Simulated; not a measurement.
Run report: Ru$_{2}$W, geometry relaxation (part 1 of 2)

Ru$_{2}$W (3 atoms in the cell), computed with DFT PBE, scalar-relativistic, plane waves, PAW, no spin polarisation.

The structure was built on a prototype by a generator; it need not be a known phase. It belongs to a series of runs on one base structure; here: AlB2 type (P6/mmm, No. 191). Figures and captions count atoms from 1; the log counts them from 0 in places.

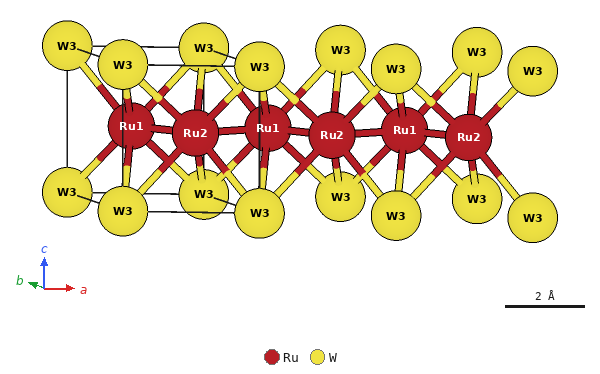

Figure 1. The structure as given in the input (ball-and-stick view of the cell of the calculation, repeated 3 × 1 × 1, seen slightly off an axis; atoms are numbered from 1 in the order of the input). Near neighbours in the crystal (not all of them lie inside the picture): Ru has 3 Ru at 2.01 Å and 6 W at 2.75 Å; W has 12 Ru at 2.75 Å.

## Input
```yaml
crystal:
  lattice:
    - [3.4778152694, 0.0, 0.0]
    - [-1.7389076347, 3.011876373, 0.0]
    - [0.0, 0.0, 3.7551161547]
  atoms:
    - { symbol: Ru, position: [0.3333333333, 0.6666666667, 0.5] }
    - { symbol: Ru, position: [0.6666666667, 0.3333333333, 0.5] }
    - { symbol: W, position: [0.0, 0.0, 0.0] }
basis:
  ecutwfc: 420
kpoints:
  mp_grid: { grid: [6, 6, 4] }
hamiltonian:
  xc: pbe
scf:
  occupations: { method: gaussian, width: 0.1 }
  lower_state_search: "off"
output:
  forces: true
  stress: true
  eigenvalues: true
relax:
  adjacent_minimum: "off"
  f_tol: 0.04
  max_steps: 70
  cell: { stress_tol: 0.4 }
```

Run on 1 thread of Arm Neoverse V2, 24 GiB of memory available, shared host.

Command:
```bash
dft run input.yaml --threads 1 --pin off --max-ram 2560MiB --backend cpu --events-out ev --progress --plain --runs-dir out
```

## Log
```
Engine: dft, aarch64-unknown-linux-gnu
Pseudopotentials: kind: paw
Pseudopotential: Ru, paw, valence charge 16, recommended cutoff 420 eV (normal), Ru.paw
Pseudopotential: W, paw, valence charge 14, recommended cutoff 420 eV (normal), W.paw
Functional definition: PBE
  parameter kappa = 0.804
  parameter beta = 0.06672455060314922
  exchange = pbe_x(kappa = kappa, mu = beta*pi^2/3)
  correlation = pbe_c(beta = beta)
Crystal: 3 atoms, lattice volume = 39.334 Å³
Basis set: ecut = 420 eV, 775 PW (Γ), exchange–correlation on 48×48×54 points (8 copies of the dense FFT grid, shifted against one another)
Bands: 28, of which v1, the nominal top of the filled ones, is band 23 counted from 1 (22 counted from 0)
Symmetry: 24 space group operations
Space group: P6/mmm (ITA 191), of the structure as read, at distance tolerance 3.4e-5 Å
k-points: 21 of 144
Non-local potential: Ru, projectors of the file, l = 0: 3, l = 1: 2, l = 2: 2, l = 3: 1
Non-local potential: W, projectors of the file, l = 0: 3, l = 1: 2, l = 2: 2, l = 3: 1
PAW form: soft (Blöchl's): semilocal exchange-correlation on the pseudo side does not see the compensation charge
PAW one-centre angular grid: Ru, 590 points (default); XC on 64 Gauss nodes
PAW one-centre angular grid: W, 590 points (default); XC on 64 Gauss nodes
Initial density: superposition of atomic densities (neutral atoms: chi_scale 0, normalization atom), corrected by the library's trained network
Initial wavefunctions: pseudopotential atomic-orbital guess
Functional: x = pbe(κ = 0.804, μ = 0.2195149727645171), c = pbe(β = 0.06672455060314922)
SCF iter   1: F=—  HF=-22133.238505 eV  |F-HF|=—  |Δ(HF+E_count)|=         —  Δρ=1.85e-2  dr2=2.14e-1  ethr=1.77e-3  ⟨swp⟩=5.1  Hψ=2342  notcnv=0
preconditioner: auto → Kerker (q_TF=auto, 2.800 Å⁻¹)  [metal: Δε(μ)=0.045 eV  Ē_g=6.471 eV  σ=0.100 eV  W_gap=0.25  n_scr=20 (ndim 8)  ℏωp=27.8 eV  f_vac=0.000  D(μ)=4.58/eV (n_scr^D=70)]
SCF iter   2: F=—  HF=-22133.215654 eV  |F-HF|=—  |Δ(HF+E_count)|=   2.29e-2  Δρ=9.97e-3  dr2=6.44e-2  ethr=4.66e-4  ⟨swp⟩=1.0  Hψ=756  notcnv=0
SCF iter   3: F=—  HF=-22133.203280 eV  |F-HF|=—  |Δ(HF+E_count)|=   1.24e-2  Δρ=1.30e-3  dr2=1.02e-3  ethr=1.40e-4  ⟨swp⟩=1.6  Hψ=615  notcnv=0
SCF iter   4: F=—  HF=-22133.203061 eV  |F-HF|=—  |Δ(HF+E_count)|=   2.19e-4  Δρ=2.84e-4  dr2=5.20e-5  ethr=2.22e-6  ⟨swp⟩=2.0  Hψ=1003  notcnv=0
SCF iter   5: F=—  HF=-22133.203007 eV  |F-HF|=—  |Δ(HF+E_count)|=   5.37e-5  Δρ=8.27e-5  dr2=3.50e-6  ethr=1.13e-7  ⟨swp⟩=2.0  Hψ=708  notcnv=0
SCF iter   6: F=—  HF=-22133.203007 eV  |F-HF|=—  |Δ(HF+E_count)|=   7.14e-7  Δρ=1.71e-5  dr2=1.08e-7  ethr=7.61e-9  ⟨swp⟩=2.0  Hψ=814  notcnv=0
SCF iter   7: F=-22133.203007 eV  HF=-22133.203007 eV  |F-HF|=8.84e-10  |Δ(HF+E_count)|=   2.13e-8  Δρ=3.19e-6  dr2=3.09e-9  ethr=2.17e-10  ⟨swp⟩=6.0  Hψ=2146  notcnv=0
SCF 1 converged in 7 iterations: F = -22133.203007 eV  dr2 = 3.09e-9
  greatest PAW one-centre occupation: 1.001 electrons in one spin orbital (limit 2), on the Ru atom at site 1 (counted from 0), in its partial waves of l = 1
relax step   1: F+E_penalty+E_count = -22133.20300674 eV  Δ(F+E_penalty+E_count) = +0.000e0 eV  max|allowed force component| = 6.168e-17 eV/Å  Δτ_max = 0.0000 Å  P = +132.274 GPa  Ω = 39.334 Å³  (7 SCF iters, dr2 threshold 1.00e-7 eV, accepted)
Crystal: 3 atoms, lattice volume = 43.472 Å³
Basis set: ecut = 420 eV, 853 PW (Γ), exchange–correlation on 48×48×54 points (8 copies of the dense FFT grid, shifted against one another)
Initial density: handed on by an earlier stage of this run
Initial wavefunctions: those handed on with the density
iter 1 solved again at ethr=1.48e-4 eV; its pass at ethr=3.10e-3 eV (dr2=6.82e-2 eV) is discarded
SCF iter   1: F=—  HF=-22136.673406 eV  |F-HF|=—  |Δ(HF+E_count)|=         —  Δρ=1.08e-2  dr2=6.86e-2  ethr=1.48e-4  ⟨swp⟩=1.1  Hψ=3294  notcnv=0
preconditioner: auto → Kerker (q_TF=auto, 2.754 Å⁻¹)  [metal: Δε(μ)=0.099 eV  Ē_g=5.681 eV  σ=0.100 eV  W_gap=0.46  n_scr=20 (ndim 8)  ℏωp=26.4 eV  f_vac=0.000  D(μ)=1.89/eV (n_scr^D=20)]
SCF iter   2: F=—  HF=-22136.667475 eV  |F-HF|=—  |Δ(HF+E_count)|=   5.93e-3  Δρ=6.17e-3  dr2=2.51e-2  ethr=1.48e-4  ⟨swp⟩=1.0  Hψ=588  notcnv=0
SCF iter   3: F=—  HF=-22136.663341 eV  |F-HF|=—  |Δ(HF+E_count)|=   4.13e-3  Δρ=7.79e-4  dr2=3.57e-4  ethr=5.46e-5  ⟨swp⟩=2.3  Hψ=796  notcnv=0
SCF iter   4: F=—  HF=-22136.663293 eV  |F-HF|=—  |Δ(HF+E_count)|=   4.85e-5  Δρ=1.66e-4  dr2=1.45e-5  ethr=7.75e-7  ⟨swp⟩=2.0  Hψ=897  notcnv=0
SCF iter   5: F=—  HF=-22136.663248 eV  |F-HF|=—  |Δ(HF+E_count)|=   4.45e-5  Δρ=4.40e-5  dr2=1.68e-6  ethr=3.15e-8  ⟨swp⟩=2.0  Hψ=886  notcnv=0
SCF iter   6: F=-22136.663248 eV  HF=-22136.663248 eV  |F-HF|=7.14e-8  |Δ(HF+E_count)|=   2.53e-7  Δρ=1.17e-5  dr2=1.03e-7  ethr=6.52e-10  ⟨swp⟩=5.0  Hψ=2296  notcnv=0
the search or the solves at the SCF's close seem to have found levels that the self-consistency loop had missed (the run counts 2). By its estimate they hold under 1e-12 electrons; where the run keeps them, the occupations were computed again with them
SCF 2 converged in 6 iterations: F = -22136.663248 eV  dr2 = 1.03e-7
[... from here on the iterations of each SCF are left out, up to the last one ...]
relax step   2: F+E_penalty+E_count = -22136.66324801 eV  Δ(F+E_penalty+E_count) = -3.460e0 eV  max|allowed force component| = 1.480e-16 eV/Å  Δτ_max = 0.0000 Å  P = +63.909 GPa  Ω = 43.472 Å³  energy of the carried Pulay correction = -3.110e-3 eV  (6 SCF iters, dr2 threshold 3.00e-7 eV, accepted)
Crystal: 3 atoms, lattice volume = 46.124 Å³
Basis set: ecut = 420 eV, 901 PW (Γ), exchange–correlation on 48×48×54 points (8 copies of the dense FFT grid, shifted against one another)
preconditioner: auto → Kerker (q_TF=auto, 2.727 Å⁻¹)  [metal: Δε(μ)=0.081 eV  Ē_g=5.130 eV  σ=0.100 eV  W_gap=0.42  n_scr=20 (ndim 8)  ℏωp=25.6 eV  f_vac=0.000  D(μ)=2.20/eV (n_scr^D=20)]
SCF 3 converged in 6 iterations: F = -22138.608830 eV  dr2 = 2.76e-8
relax step   3: F+E_penalty+E_count = -22138.60882994 eV  Δ(F+E_penalty+E_count) = -1.946e0 eV  max|allowed force component| = 7.401e-17 eV/Å  Δτ_max = 0.0000 Å  P = +26.846 GPa  Ω = 46.124 Å³  energy of the carried Pulay correction = -5.108e-3 eV  (6 SCF iters, dr2 threshold 3.00e-7 eV, accepted)
Crystal: 3 atoms, lattice volume = 46.942 Å³
Basis set: ecut = 420 eV, 935 PW (Γ), exchange–correlation on 48×48×54 points (8 copies of the dense FFT grid, shifted against one another)
preconditioner: auto → Resta (q_TF=auto, 2.719 Å⁻¹)  ε∞=28.1  [insulator: Δε(μ)=0.134 eV  Ē_g=4.879 eV  σ=0.100 eV  W_gap=0.66  n_scr=20 (ndim 8)  ℏωp=25.4 eV  f_vac=0.000  D(μ)=1.50/eV (n_scr^D=8)  ε∞_Penn≈28.1]
SCF 4 converged in 6 iterations: F = -22139.659705 eV  dr2 = 2.36e-8
relax step   4: F+E_penalty+E_count = -22139.65970512 eV  Δ(F+E_penalty+E_count) = -1.051e0 eV  max|allowed force component| = 7.401e-17 eV/Å  Δτ_max = 0.0000 Å  P = +9.271 GPa  Ω = 46.942 Å³  energy of the carried Pulay correction = -5.886e-3 eV  (6 SCF iters, dr2 threshold 3.00e-7 eV, accepted)
Crystal: 3 atoms, lattice volume = 46.455 Å³
Basis set: ecut = 420 eV, 911 PW (Γ), exchange–correlation on 48×48×54 points (8 copies of the dense FFT grid, shifted against one another)
preconditioner: auto → Kerker (q_TF=auto, 2.724 Å⁻¹)  [metal: Δε(μ)=0.026 eV  Ē_g=4.830 eV  σ=0.100 eV  W_gap=0.15  n_scr=20 (ndim 8)  ℏωp=25.6 eV  f_vac=0.000  D(μ)=3.21/eV (n_scr^D=26)]
SCF 5 converged in 6 iterations: F = -22140.268681 eV  dr2 = 2.52e-7
relax step   5: F+E_penalty+E_count = -22140.26868132 eV  Δ(F+E_penalty+E_count) = -6.090e-1 eV  max|allowed force component| = 1.110e-16 eV/Å  Δτ_max = 0.0000 Å  P = +2.793 GPa  Ω = 46.455 Å³  energy of the carried Pulay correction = -5.787e-3 eV  (6 SCF iters, dr2 threshold 3.00e-7 eV, accepted)
Crystal: 3 atoms, lattice volume = 45.337 Å³
Basis set: ecut = 420 eV, 875 PW (Γ), exchange–correlation on 48×48×54 points (8 copies of the dense FFT grid, shifted against one another)
preconditioner: auto → Kerker (q_TF=auto, 2.735 Å⁻¹)  [metal: Δε(μ)=0.052 eV  Ē_g=4.899 eV  σ=0.100 eV  W_gap=0.29  n_scr=20 (ndim 8)  ℏωp=25.9 eV  f_vac=0.000  D(μ)=3.22/eV (n_scr^D=32)]
SCF 6 converged in 7 iterations: F = -22140.805783 eV  dr2 = 3.92e-9
relax step   6: F+E_penalty+E_count = -22140.80578296 eV  Δ(F+E_penalty+E_count) = -5.371e-1 eV  max|allowed force component| = 7.247e-17 eV/Å  Δτ_max = 0.0000 Å  P = +0.500 GPa  Ω = 45.337 Å³  energy of the carried Pulay correction = -5.249e-3 eV  (7 SCF iters, dr2 threshold 3.00e-7 eV, accepted)
Crystal: 3 atoms, lattice volume = 43.947 Å³
Basis set: ecut = 420 eV, 843 PW (Γ), exchange–correlation on 48×48×54 points (8 copies of the dense FFT grid, shifted against one another)
preconditioner: auto → none  [insulator: Δε(μ)=0.114 eV  Ē_g=5.040 eV  σ=0.100 eV  W_gap=0.58  n_scr=8 (ndim 8)  ℏωp=26.3 eV  f_vac=0.000  D(μ)=1.34/eV (n_scr^D=8)  ε∞_Penn≈28.2]
the search or the solves at the SCF's close seem to have found levels that the self-consistency loop had missed (the run counts 1). By its estimate they hold under 1e-12 electrons; where the run keeps them, the occupations were computed again with them
SCF 7 converged in 6 iterations: F = -22141.323027 eV  dr2 = 6.62e-9
relax step   7: F+E_penalty+E_count = -22141.32302682 eV  Δ(F+E_penalty+E_count) = -5.172e-1 eV  max|allowed force component| = 4.163e-17 eV/Å  Δτ_max = 0.0000 Å  P = +1.585 GPa  Ω = 43.947 Å³  energy of the carried Pulay correction = -4.492e-3 eV  (6 SCF iters, dr2 threshold 3.00e-7 eV, accepted)
Crystal: 3 atoms, lattice volume = 42.486 Å³
Basis set: ecut = 420 eV, 831 PW (Γ), exchange–correlation on 48×48×54 points (8 copies of the dense FFT grid, shifted against one another)
preconditioner: auto → none  [metal: Δε(μ)=0.038 eV  Ē_g=5.187 eV  σ=0.100 eV  W_gap=0.21  n_scr=8 (ndim 8)  ℏωp=26.7 eV  f_vac=0.000  D(μ)=4.24/eV (n_scr^D=56)]
SCF 8 converged in 6 iterations: F = -22141.454102 eV  dr2 = 4.41e-9
relax step   8: F+E_penalty+E_count = -22141.45410225 eV  Δ(F+E_penalty+E_count) = -1.311e-1 eV  max|allowed force component| = 6.168e-18 eV/Å  Δτ_max = 0.0000 Å  P = +6.490 GPa  Ω = 42.486 Å³  energy of the carried Pulay correction = -3.657e-3 eV  (6 SCF iters, dr2 threshold 3.00e-7 eV, accepted)
Crystal: 3 atoms, lattice volume = 43.145 Å³
preconditioner: auto → none  [metal: Δε(μ)=0.009 eV  Ē_g=5.104 eV  σ=0.100 eV  W_gap=0.05  n_scr=8 (ndim 8)  ℏωp=26.5 eV  f_vac=0.000  D(μ)=3.99/eV (n_scr^D=44)]
SCF 9 converged in 6 iterations: F = -22141.476242 eV  dr2 = 1.27e-9
relax step   9: F+E_penalty+E_count = -22141.47624175 eV  Δ(F+E_penalty+E_count) = -2.214e-2 eV  max|allowed force component| = 6.939e-18 eV/Å  Δτ_max = 0.0000 Å  P = +2.044 GPa  Ω = 43.145 Å³  energy of the carried Pulay correction = -4.082e-3 eV  (6 SCF iters, dr2 threshold 3.00e-7 eV, accepted)
Crystal: 3 atoms, lattice volume = 43.281 Å³
preconditioner: auto → none  [metal: Δε(μ)=0.021 eV  Ē_g=5.084 eV  σ=0.100 eV  W_gap=0.12  n_scr=8 (ndim 8)  ℏωp=26.5 eV  f_vac=0.000  D(μ)=4.00/eV (n_scr^D=44)]
SCF 10 converged in 6 iterations: F = -22141.477453 eV  dr2 = 9.44e-12
relax step  10: F+E_penalty+E_count = -22141.47745303 eV  Δ(F+E_penalty+E_count) = -1.211e-3 eV  max|allowed force component| = 7.324e-17 eV/Å  Δτ_max = 0.0000 Å  P = +0.770 GPa  Ω = 43.281 Å³  energy of the carried Pulay correction = -4.180e-3 eV  (6 SCF iters, dr2 threshold 3.00e-7 eV, accepted)
Crystal: 3 atoms, lattice volume = 43.354 Å³
preconditioner: auto → none  [metal: Δε(μ)=0.030 eV  Ē_g=5.072 eV  σ=0.100 eV  W_gap=0.17  n_scr=8 (ndim 8)  ℏωp=26.5 eV  f_vac=0.000  D(μ)=4.04/eV (n_scr^D=56)]
SCF 11 converged in 6 iterations: F = -22141.477679 eV  dr2 = 1.00e-11
relax step  11: F+E_penalty+E_count = -22141.47767950 eV  Δ(F+E_penalty+E_count) = -2.265e-4 eV  max|allowed force component| = 2.005e-17 eV/Å  Δτ_max = 0.0000 Å  P = +0.003 GPa  Ω = 43.354 Å³  energy of the carried Pulay correction = -4.234e-3 eV  (6 SCF iters, dr2 threshold 3.00e-7 eV, accepted)
Basis set: ecut = 420 eV, 843 PW (Γ), exchange–correlation on 60×60×40 points (8 copies of the dense FFT grid, shifted against one another)
Initial wavefunctions: pseudopotential atomic-orbital guess (no wavefunctions were taken with the density)
preconditioner: auto → none  [metal: Δε(μ)=0.034 eV  Ē_g=5.066 eV  σ=0.100 eV  W_gap=0.19  n_scr=8 (ndim 8)  ℏωp=26.5 eV  f_vac=0.000  D(μ)=4.09/eV (n_scr^D=56)]
SCF 12 converged in 6 iterations: F = -22141.705732 eV  dr2 = 4.97e-10
relax step  12: F+E_penalty+E_count = -22141.70573225 eV  Δ(F+E_penalty+E_count) = -2.281e-1 eV  max|allowed force component| = 2.159e-17 eV/Å  Δτ_max = 0.0000 Å  P = +7.509 GPa  Ω = 43.354 Å³  stress off target by 1.11e1 GPa  SCF on the basis re-selected at this cell (its energy is not comparable with the rows above)  (6 SCF iters)
basis re-selected at this cell: Δ(F+E_penalty+E_count) = -2.281e-1 eV, ΔP = +7.506 GPa vs the last step (what re-selecting the basis moved, of the pressure what is left beyond the Pulay correction that the steps carried, after the strain that the cell walked since its last selection, with what the two solves' SCF thresholds leave and, on support functions, any second-order correction that the steps lacked; it is no measure of the basis error at this ecutwfc). The dense FFT grid was sized anew with the basis: this SCF ran on 30×30×20 points, the steps before it on 24×24×27, so part of this shift can come from that change (see relax.cell in the input reference). This SCF's stress stands 1.11e1 GPa from its target on what of the cell is left free (relax.cell.stress_tol is 4.00e-1 GPa) and its largest allowed force component is 2.16e-17 eV/Å (relax.f_tol is 4.00e-2 eV/Å): not within both, so this SCF does not close the relaxation
Crystal: 3 atoms, lattice volume = 43.984 Å³
Basis set: ecut = 420 eV, 879 PW (Γ), exchange–correlation on 60×60×40 points (8 copies of the dense FFT grid, shifted against one another)
preconditioner: auto → none  [metal: Δε(μ)=0.027 eV  Ē_g=4.957 eV  σ=0.100 eV  W_gap=0.15  n_scr=8 (ndim 8)  ℏωp=26.3 eV  f_vac=0.000  D(μ)=4.45/eV (n_scr^D=56)]
SCF 13 converged in 6 iterations: F = -22141.752063 eV  dr2 = 3.64e-10
relax step  13: F+E_penalty+E_count = -22141.75206289 eV  Δ(F+E_penalty+E_count) = -4.633e-2 eV  max|allowed force component| = 3.701e-17 eV/Å  Δτ_max = 0.0000 Å  P = +2.165 GPa  Ω = 43.984 Å³  energy of the carried Pulay correction = -4.138e-4 eV  (6 SCF iters, dr2 threshold 3.00e-7 eV, accepted)
Crystal: 3 atoms, lattice volume = 44.411 Å³
Basis set: ecut = 420 eV, 915 PW (Γ), exchange–correlation on 60×60×40 points (8 copies of the dense FFT grid, shifted against one another)
preconditioner: auto → none  [metal: Δε(μ)=0.079 eV  Ē_g=4.882 eV  σ=0.100 eV  W_gap=0.42  n_scr=8 (ndim 8)  ℏωp=26.1 eV  f_vac=0.000  D(μ)=3.75/eV (n_scr^D=44)]
SCF 14 converged in 6 iterations: F = -22141.754726 eV  dr2 = 1.43e-10
relax step  14: F+E_penalty+E_count = -22141.75472561 eV  Δ(F+E_penalty+E_count) = -2.663e-3 eV  max|allowed force component| = 2.313e-17 eV/Å  Δτ_max = 0.0000 Å  P = -0.956 GPa  Ω = 44.411 Å³  energy of the carried Pulay correction = -7.129e-4 eV  (6 SCF iters, dr2 threshold 3.00e-7 eV, accepted)
Crystal: 3 atoms, lattice volume = 44.286 Å³
Basis set: ecut = 420 eV, 903 PW (Γ), exchange–correlation on 60×60×40 points (8 copies of the dense FFT grid, shifted against one another)
preconditioner: auto → none  [metal: Δε(μ)=0.059 eV  Ē_g=4.898 eV  σ=0.100 eV  W_gap=0.33  n_scr=8 (ndim 8)  ℏωp=26.2 eV  f_vac=0.000  D(μ)=4.22/eV (n_scr^D=56)]
SCF 15 converged in 6 iterations: F = -22141.756220 eV  dr2 = 4.90e-11
relax step  15: F+E_penalty+E_count = -22141.75621983 eV  Δ(F+E_penalty+E_count) = -1.494e-3 eV  max|allowed force component| = 5.011e-17 eV/Å  Δτ_max = 0.0000 Å  P = -0.048 GPa  Ω = 44.286 Å³  energy of the carried Pulay correction = -6.156e-4 eV  (6 SCF iters, dr2 threshold 3.00e-7 eV, accepted)
iter 1 solved again at ethr=3.15e-8 eV; its pass at ethr=3.10e-3 eV (dr2=1.45e-5 eV) is discarded
SCF iter   1: F=—  HF=-22141.756673 eV  |F-HF|=—  |Δ(HF+E_count)|=         —  Δρ=1.41e-4  dr2=7.16e-7  ethr=3.15e-8  ⟨swp⟩=3.5  Hψ=3891  notcnv=0
preconditioner: auto → none  [metal: Δε(μ)=0.058 eV  Ē_g=4.900 eV  σ=0.100 eV  W_gap=0.32  n_scr=8 (ndim 8)  ℏωp=26.2 eV  f_vac=0.000  D(μ)=4.21/eV (n_scr^D=56)]
SCF iter   2: F=—  HF=-22141.756699 eV  |F-HF|=—  |Δ(HF+E_count)|=   2.59e-5  Δρ=6.71e-5  dr2=1.38e-7  ethr=1.56e-9  ⟨swp⟩=2.5  Hψ=1058  notcnv=0
SCF iter   3: F=—  HF=-22141.756701 eV  |F-HF|=—  |Δ(HF+E_count)|=   2.37e-6  Δρ=1.10e-5  dr2=7.36e-9  ethr=2.99e-10  ⟨swp⟩=2.4  Hψ=858  notcnv=0
iter 4 did not close the SCF: its close was put off for the readings that it lacked (scf_convergence_deferred on its scf_iter line)
SCF iter   4: F=-22141.756701 eV  HF=-22141.756701 eV  |F-HF|=1.75e-9  |Δ(HF+E_count)|=   6.23e-8  Δρ=1.91e-6  dr2=2.11e-10  ethr=1.60e-11  ⟨swp⟩=3.0  Hψ=1116  notcnv=0
iter 5 did not close the SCF: its close was put off for the readings that it lacked (scf_convergence_deferred on its scf_iter line)
SCF iter   5: F=-22141.756701 eV  HF=-22141.756701 eV  |F-HF|=0.00e0  |Δ(HF+E_count)|=   1.76e-9  Δρ=2.77e-7  dr2=2.11e-11  ethr=1.00e-12  ⟨swp⟩=1.2  Hψ=622  notcnv=0
SCF iter   6: F=-22141.756701 eV  HF=-22141.756701 eV  |F-HF|=3.64e-12  |Δ(HF+E_count)|=  7.28e-12  Δρ=2.52e-8  dr2=6.18e-14  ethr=1.00e-12  ⟨swp⟩=2.0  Hψ=1691  notcnv=0
SCF 16 converged in 6 iterations: F = -22141.756701 eV  dr2 = 6.18e-14
relax step  16: F+E_penalty+E_count = -22141.75670122 eV  Δ(F+E_penalty+E_count) = -4.814e-4 eV  max|allowed force component| = 5.166e-17 eV/Å  Δτ_max = 0.0000 Å  P = -0.075 GPa  Ω = 44.286 Å³  stress off target by 2.00e-1 GPa  SCF on the basis re-selected at this cell (its energy is not comparable with the rows above)  (6 SCF iters)
```

The PBE cell relaxation behind this (3 atoms in its input) took 24 s of wall time on one thread of Arm Neoverse V2. The machine was shared, and the program was a development build.
